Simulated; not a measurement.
# LuBrCl: single-point calculation

System: LuBrCl (slab, 3 atoms in the cell).
Method: DFT, PBE, dispersion d3bj, plane waves, PAW, no spin polarisation.

Some settings of this run were made unusual or wrong on purpose.

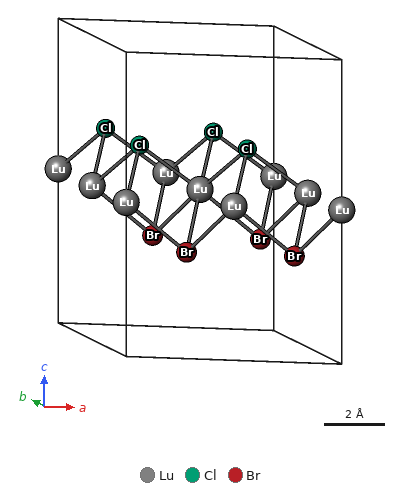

Fig. 1: The input geometry (ball-and-stick view of the 2 × 2 repeat of the cell, with the vacuum cut short, seen slightly off an axis).

### Input file
```yaml
crystal:
  lattice:
    - [3.7279365093, 0.0, 0.0]
    - [-1.8639682546, 3.1651840399, 0.0]
    - [0.0, 0.0, 32.0]
  atoms:
    - { symbol: Lu, position: [-3.56488e-05, -7.12976e-05, 0.5019800108] }
    - { symbol: Cl, position: [0.3362291766, 0.6724583532, 0.5525243308] }
    - { symbol: Br, position: [0.6638064722, 0.3276129443, 0.4454956584] }
  periodic: [true, true, false]
basis:
  ecutwfc: 420
kpoints:
  mp_grid: { grid: [15, 15, 1] }
hamiltonian:
  xc: pbe
  dispersion: d3bj
scf:
  occupations: { method: gaussian, width: 0.1 }
  convergence: { dr2_threshold: 1.0e-14 }
  max_iter: 75
output:
  forces: true
  eigenvalues: true
  stress: true
```

Run as:
```bash
dft run input.yaml --threads 4 --pin off --max-ram 10240MiB --backend cpu --events-out ev --progress --plain --runs-dir out
```

### Log
```
Engine: dft, x86_64-unknown-linux-gnu
Pseudopotentials: kind: paw
Pseudopotential: Lu, paw, valence charge 25, recommended cutoff 420 eV (normal), Lu.paw
Pseudopotential: Cl, paw, valence charge 7, recommended cutoff 420 eV (normal), Cl.paw
Pseudopotential: Br, paw, valence charge 7, recommended cutoff 420 eV (normal), Br.paw
Functional definition: PBE
  parameter kappa = 0.804
  parameter beta = 0.06672455060314922
  exchange = pbe_x(kappa = kappa, mu = beta*pi^2/3)
  correlation = pbe_c(beta = beta)
Crystal: 3 atoms, lattice volume = 377.587 Å³
Basis set: ecut = 420 eV, 7383 PW (Γ), exchange–correlation on 50×50×432 points (8 copies of the dense FFT grid, shifted against one another)
Bands: 24, of which v1, the nominal top of the filled ones, is band 20 counted from 1 (19 counted from 0)
Symmetry: 2 space group operations
Space group: Cm (ITA 8), of the structure as read, at distance tolerance 7.2e-5 Å
k-points: 64 of 225 (time reversal used)
Non-local potential: Lu, projectors of the file, l = 0: 3, l = 1: 2, l = 2: 2, l = 3: 3
Non-local potential: Cl, projectors of the file, l = 0: 2, l = 1: 2, l = 2: 2
Non-local potential: Br, projectors of the file, l = 0: 2, l = 1: 2, l = 2: 2
PAW form: soft (Blöchl's): semilocal exchange-correlation on the pseudo side does not see the compensation charge
PAW one-centre angular grid: Lu, 590 points (default); XC on 64 Gauss nodes
PAW one-centre angular grid: Cl, 110 points (default); XC on 64 Gauss nodes
PAW one-centre angular grid: Br, 110 points (default); XC on 64 Gauss nodes
Initial density: superposition of atomic densities (neutral atoms: chi_scale 0, normalization atom), corrected by the library's trained network
Initial wavefunctions: pseudopotential atomic-orbital guess
Functional: x = pbe(κ = 0.804, μ = 0.2195149727645171), c = pbe(β = 0.06672455060314922)
SCF iter   1: F=—  HF=-18600.531274 eV  |F-HF|=—  |Δ(HF+E_count)|=         —  Δρ=1.74e-3  dr2=3.14e-2  ethr=1.77e-3  ⟨swp⟩=10.9  Hψ=11657  notcnv=0
preconditioner: auto → LDOS  [metal: Δε(μ)=0.038 eV  Ē_g=9.798 eV  σ=0.100 eV  W_gap=0.21  n_scr=18 (ndim 8)  ℏωp=10.6 eV  f_vac=0.783  D(μ)=1.51/eV (n_scr^D=8)  β→1.0]
SCF iter   2: F=—  HF=-18600.530861 eV  |F-HF|=—  |Δ(HF+E_count)|=   4.13e-4  Δρ=1.53e-3  dr2=1.17e-2  ethr=8.04e-5  ⟨swp⟩=3.1  Hψ=4507  notcnv=0  defer=6
SCF iter   3: F=—  HF=-18600.527883 eV  |F-HF|=—  |Δ(HF+E_count)|=   2.98e-3  Δρ=7.22e-4  dr2=1.84e-3  ethr=2.99e-5  ⟨swp⟩=3.5  Hψ=3853  notcnv=0  defer=6
SCF iter   4: F=—  HF=-18600.526438 eV  |F-HF|=—  |Δ(HF+E_count)|=   1.45e-3  Δρ=2.02e-4  dr2=4.19e-4  ethr=4.71e-6  ⟨swp⟩=3.3  Hψ=4044  notcnv=0  defer=5
SCF iter   5: F=—  HF=-18600.526452 eV  |F-HF|=—  |Δ(HF+E_count)|=   1.37e-5  Δρ=7.06e-5  dr2=5.10e-5  ethr=1.07e-6  ⟨swp⟩=2.2  Hψ=2463  notcnv=0  defer=5
SCF iter   6: F=—  HF=-18600.526461 eV  |F-HF|=—  |Δ(HF+E_count)|=   9.72e-6  Δρ=2.45e-5  dr2=4.41e-6  ethr=1.31e-7  ⟨swp⟩=3.4  Hψ=3454  notcnv=0  defer=5
SCF iter   7: F=—  HF=-18600.526461 eV  |F-HF|=—  |Δ(HF+E_count)|=   1.29e-7  Δρ=6.70e-6  dr2=2.26e-7  ethr=1.13e-8  ⟨swp⟩=3.0  Hψ=3125  notcnv=0  defer=5
SCF iter   8: F=—  HF=-18600.526579 eV  |F-HF|=—  |Δ(HF+E_count)|=   1.18e-4  Δρ=2.64e-6  dr2=3.85e-8  ethr=5.81e-10  ⟨swp⟩=2.9  Hψ=3355  notcnv=0  defer=5
SCF iter   9: F=—  HF=-18600.526579 eV  |F-HF|=—  |Δ(HF+E_count)|=   5.40e-8  Δρ=8.76e-7  dr2=4.05e-9  ethr=9.88e-11  ⟨swp⟩=3.1  Hψ=3508  notcnv=0  defer=5
SCF iter  10: F=—  HF=-18600.526579 eV  |F-HF|=—  |Δ(HF+E_count)|=   1.12e-8  Δρ=3.56e-7  dr2=4.24e-10  ethr=1.04e-11  ⟨swp⟩=2.8  Hψ=3146  notcnv=0  defer=5
SCF iter  11: F=—  HF=-18600.526579 eV  |F-HF|=—  |Δ(HF+E_count)|=   3.29e-9  Δρ=6.55e-8  dr2=2.55e-11  ethr=1.09e-12  ⟨swp⟩=3.0  Hψ=3590  notcnv=0  defer=5
SCF iter  12: F=—  HF=-18600.526579 eV  |F-HF|=—  |Δ(HF+E_count)|=  7.39e-10  Δρ=2.13e-8  dr2=1.73e-12  ethr=6.53e-14 (applied; sched 1.00e-12)  ⟨swp⟩=3.4  Hψ=3714  notcnv=0  defer=6
SCF iter  13: F=—  HF=-18600.526579 eV  |F-HF|=—  |Δ(HF+E_count)|=  1.71e-10  Δρ=1.37e-8  dr2=7.04e-13  ethr=4.45e-15 (applied; sched 1.00e-12)  ⟨swp⟩=3.0  Hψ=3466  notcnv=0  defer=6
SCF iter  14: F=—  HF=-18600.526579 eV  |F-HF|=—  |Δ(HF+E_count)|=  1.82e-11  Δρ=4.12e-9  dr2=5.06e-14  ethr=1.81e-15 (applied; sched 1.00e-12)  ⟨swp⟩=3.3  Hψ=3539  notcnv=0  defer=6
SCF iter  15: F=-18600.526579 eV  HF=-18600.526579 eV  |F-HF|=7.28e-11  |Δ(HF+E_count)|=  3.64e-12  Δρ=1.60e-9  dr2=9.32e-15  ethr=1.00e-12  ⟨swp⟩=9.7  Hψ=9275  notcnv=0
SCF 1 converged in 15 iterations: F = -18600.526579 eV  dr2 = 9.32e-15
  greatest PAW one-centre occupation: 0.998 electrons in one spin orbital (limit 2), on the Lu atom at site 0 (counted from 0), in its partial waves of l = 0
```

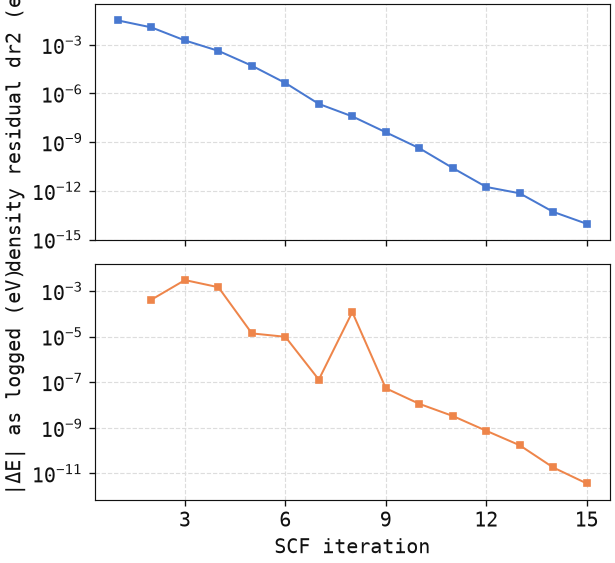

Fig. 2: Convergence of the self-consistent field: density residual dr2 and size of the energy change against the SCF iteration. The residual falls at every step.

```
SCF converged after 15 iterations
Free energy (F): -18600.526579 eV
Harris-Foulkes:  -18600.526579 eV  (|F-HF|=7.28e-11)
Internal energy: -18600.518995 eV  (E = F + TS)
E sigma→0 (E₀):  -18600.522787 eV
Entropy (-TS):   -0.007585 eV (-2.528 meV/atom)
Fermi energy:    -3.104326 eV
--- Per-component energies (eV) ---
  E_band       = -638.535349
  E_kinetic    = 716.587134
  E_local      = -85737.323695  (includes V_loc(G=0)·N_el)
  E_nonlocal   = 674.816164
  E_hartree    = 41924.233634
  E_xc         = -591.156639
  E_vxc        = -485.798880  (∫ρ·V_xc dr)
  E_paw        = -10279.896405  (= ΣΔE_a)
  E_vpaw       = 344.716545  (= ΣTr[D̂ρ^β])
  E_aug_tail   = 0.000126  (compensation charges beyond the density's cutoff)
  E_ewald      = 34692.834376
  E_disp       = -0.613690  (pairwise vdW)
  E_smearing   = -0.007585  (= −TS)
  E_closure    = 0.000000  (closes the sum)
  Σ components = -18600.526579   (vs F -18600.526579, Δ=0.00e0)
--- Forces (eV/Å), atoms counted from 1 ---
  atom   1  Lu    -0.00000000    -0.00018590    -0.00092257
  atom   2  Cl     0.00000000     0.00162286    -0.00436789
  atom   3  Br    -0.00000000    -0.00143696     0.00529047
  max |Σ_I F_I| component: 9.70e-9 eV/Å
--- 2D stress c σ (N/m, compression-positive) ---
       -0.677576       0.000000       0.000000
        0.000000      -0.265295       0.000000
        0.000000       0.000000       0.000000
  P = ½ c Tr σ = -0.4714 N/m
--- Band table (eV; the first three rows and the last of 64) ---
  k-point 0: bands = ["-60.6697", "-31.4771", "-31.3329", "-31.3093", "-21.3155", "-20.7052", "-10.6780", "-9.6747", "-9.5952", "-9.5808", "-9.4298", "-9.4077", "-9.4052", "-9.3824", "-8.7799", "-8.6951", "-8.4476", "-7.3391", "-7.2520", "-3.0090", "-2.1390", "-2.0501 (-2.0501°)", "-1.8614", "-0.6189"]
  k-point 1: bands = ["-60.6693", "-31.4740", "-31.3356", "-31.3211", "-21.2919", "-20.6967", "-10.6317", "-9.6796", "-9.5943", "-9.5888", "-9.4286", "-9.4092", "-9.4056", "-9.3874", "-8.8418", "-8.7819", "-8.3696", "-7.4321", "-7.3830", "-2.9618", "-2.0885", "-2.0523", "-1.7711", "-0.7572"]
  k-point 2: bands = ["-60.6682", "-31.4654", "-31.3540", "-31.3429", "-21.2270", "-20.6703", "-10.5032", "-9.7064", "-9.6076", "-9.5920", "-9.4252", "-9.4147", "-9.4078", "-9.3987", "-9.0739", "-8.7921", "-8.3350", "-7.8616", "-7.4980", "-2.8618", "-2.3460", "-1.8043 (-1.8043°)", "-1.3489", "-0.7915"]
  k-point 63: bands = ["-60.6619", "-31.5267", "-31.4141", "-31.4028", "-20.9192", "-20.4097", "-10.3713", "-9.8600", "-9.6243", "-9.5735", "-9.4856", "-9.4361", "-9.4124", "-9.4085", "-9.3999", "-9.1460", "-9.0891", "-8.6802", "-8.4570", "-2.8748", "-2.1141", "-0.0193", "0.3463", "0.6431"]
  ° read free of the cell's end (the report's vacuum.weakly_bound_levels)
```

### Outcome

| quantity | value |
| --- | --- |
| outcome | converged |
| electrons treated | 39 |
| free energy | −18600.5266 eV |
| Fermi energy | −3.104 eV |
| gap on the k-point mesh | none (metallic) |
| largest force (length of the vector) | 0.005 eV/Å |
| hardware | 4 threads of Intel Xeon @ 2.60GHz (Ice Lake), 24 GiB of memory available, shared host |
| wall time | 17 s (CPU time 66 s) |
| peak memory | 0.95 GiB |

### Remarks

The input was spoiled on purpose: an extremely tight threshold (`scf.convergence.dr2_threshold`). The threshold was met all the same, at the cost of more iterations.
